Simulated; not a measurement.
# B at a quarter monolayer on different metals

How does the change of the work function by B depend on the metal face under it?

How it was computed: unnamed code, plane waves with PAW datasets (the program's set soft_2), PBE; unreconstructed slabs of 4 or 5 layers at the tabulated experimental lattice constant with the lower two held, one adsorbate in a 2×2 cell relaxed from the site named, 6×6 k-points (12×12 for the clean 1×1 cell), 18 Å of vacuum, dipole correction. The dipole per adsorbate is the change of the cell's dipole; electronegativities are Pauling's.

Results:

```
    system  starting site  electronegativity, adsorbate less metal  clean (eV)  covered (eV)  change (eV)  dipole per adsorbate (D)
 B/Pt(111)            fcc                                    −0.24        5.70          5.48        −0.22                     +0.16
 B/Ir(111)            fcc                                    −0.16        5.49          5.40        −0.08                     +0.05
 B/Au(111)            fcc                                    −0.50        5.16          5.14        −0.02                     +0.08
 B/Pt(100)         hollow                                    −0.24        5.66          5.77        +0.11                     −0.08
 B/Pd(111)            fcc                                    −0.16        5.27          5.40        +0.13                     −0.10
 B/Rh(111)            fcc                                    −0.24        5.17          5.42        +0.25                     −0.18
B/Ru(0001)            fcc                                    −0.16        5.05          5.31        +0.26                     −0.18
  B/W(100)         hollow                                    −0.32        4.14          4.49        +0.35                     −0.40
 B/Cu(111)            fcc                                    +0.14        4.79          5.21        +0.42                     −0.21
 B/Nb(110)         hollow                                    +0.44        4.49          4.97        +0.47                     −0.38
  B/W(110)         hollow                                    −0.32        4.84          5.32        +0.48                     −0.38
 B/Cu(110)         hollow                                    +0.14        4.43          4.95        +0.51                     −0.61
 B/Cu(100)         hollow                                    +0.14        4.57          5.11        +0.54                     −0.38
 B/Ag(111)            fcc                                    +0.11        4.47          5.02        +0.55                     −0.41
B/Mg(0001)            fcc                                    +0.73        3.79          4.35        +0.57                     −0.64
B/Hf(0001)            fcc                                    +0.74        4.33          4.97        +0.63                     −0.61
B/Zr(0001)            fcc                                    +0.71        4.17          4.81        +0.65                     −0.62
B/Ti(0001)            fcc                                    +0.50        4.37          5.10        +0.72                     −0.59
```

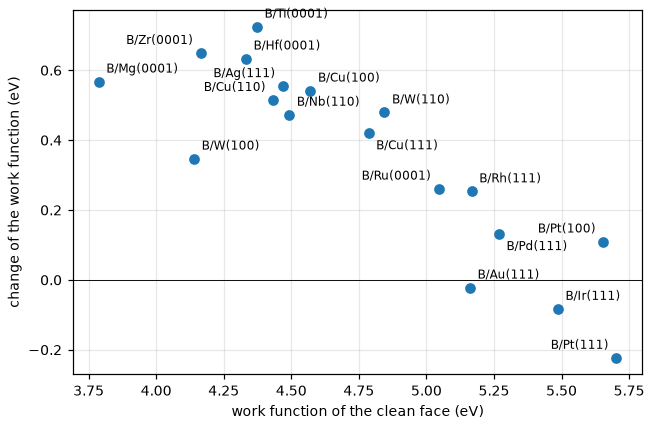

Change of the work function at 0.25 ML.

What this shows: The change runs from −0.22 eV (B/Pt(111)) to +0.72 eV (B/Ti(0001)); falls of over 0.15 eV: 1, rises: 13, in between: 4. The covered faces span 4.35 to 5.77 eV and the clean ones 3.79 to 5.70 eV; covered follows clean with a slope of 0.57, where 0 would mean that the adsorbate alone sets the work function and 1 a step that doesn't depend on the clean value; the points scatter about that line by 0.14 eV. A positive dipole has its positive end outwards. Worked for B/Ti(0001): −0.59 D is −0.123 e·Å, one in 30.1 Å², and the Helmholtz step −180.95 V·Å × p/A is +0.73 eV against a change of +0.72 eV; what is left is a shift on the thin slab's other side.

Caveats: A quarter monolayer means unlike densities on unlike faces. One starting site was run; real layers may sit elsewhere, sink into the surface or rebuild it. Changes under about 0.15 eV are within the error of slabs this thin. The runs are without spin. The table is a selection: not every member that was run is listed.

Measured cost of this study's runs, whether or not they are used above (PBE, cutoff 420 eV), on shared hosts:

| run | formula | atoms | k-mesh | hardware | runs | wall time |
| --- | --- | --- | --- | --- | --- | --- |
| relaxation of atoms | various | 4 to 37 | 4×4×1 to 12×12×1 | 4 threads of Arm Neoverse V1 | 39 | 3.9 s to 50 min each |
| relaxation of atoms and DOS | various | 17 to 18 | 6×6×1 | 4 threads of Arm Neoverse V1 | 26 | 80 s to 19 min each |
| relaxation of atoms | various | 4 to 46 | 4×4×1 to 12×12×1 | 4 threads of Arm Neoverse V2 | 6 | 12 s to 36 min each |
| relaxation of atoms and DOS | various | 17 to 22 | 6×6×1 | 4 threads of Arm Neoverse V2 | 4 | 2.7 to 11 min each |
| relaxation of atoms | Rh; BRh36; BRh4 | 4 to 37 | 4×4×1 to 12×12×1 | 4 threads of AMD EPYC 7571 | 3 | 26 s to 24 min each |
| relaxation of atoms and DOS | BRh16; BRh8 | 17 to 18 | 6×6×1 | 4 threads of AMD EPYC 7571 | 2 | 5.9 to 14 min each |
| relaxation of atoms | Cu; Cu36B; Cu4B | 4 to 37 | 4×4×1 to 12×12×1 | 4 threads of Intel Xeon Platinum 8488C (Sapphire Rapids) | 3 | 2.6 s to 7.6 min each |
| relaxation of atoms and DOS | Cu16B; Cu8B | 17 to 18 | 6×6×1 | 4 threads of Intel Xeon Platinum 8488C (Sapphire Rapids) | 2 | 1.7 to 3.2 min each |
| relaxation of atoms | Ag; Ag36B; Ag4B | 4 to 37 | 4×4×1 to 12×12×1 | 4 threads of Intel Xeon Platinum 8259CL at 2.50GHz (Skylake/Cascade Lake) | 3 | 16 s to 11 min each |
| relaxation of atoms and DOS | Ag16B; Ag8B | 17 to 18 | 6×6×1 | 4 threads of Intel Xeon Platinum 8259CL at 2.50GHz (Skylake/Cascade Lake) | 2 | 2.6 to 4.8 min each |

[Logs are printed without paths, hosts, clocks, repeated set-up lines and the standing remarks that a program may print on its own settings, such as how far it seeks lower states.]
